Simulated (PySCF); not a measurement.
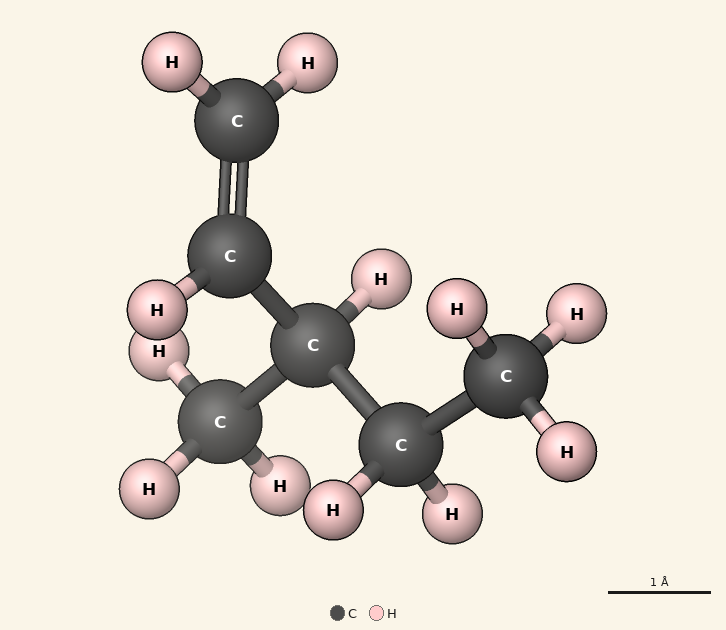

A ball-and-stick model of a molecule. Double and triple bonds are drawn as two and three sticks.

The computed structure is the end point of a PBE0-D3(BJ)/def2-SVP optimisation. No frequency run is at hand to confirm it as a minimum.

Describe the molecule.

It has 18 atoms: 6 carbon and 12 hydrogen (C₆H₁₂). Its SMILES string is `C=C[C@H](C)CC`. It has no ring. Among its groups: alkene. This geometry has C1 symmetry. Coordination: 2 C trigonal planar; 4 C tetrahedral.

Time and hardware: the PBE0-D3(BJ)/def2-SVP geometry optimisation behind this (18 atoms in its input) needed 34 s (wall time) on one thread (processor not recorded).
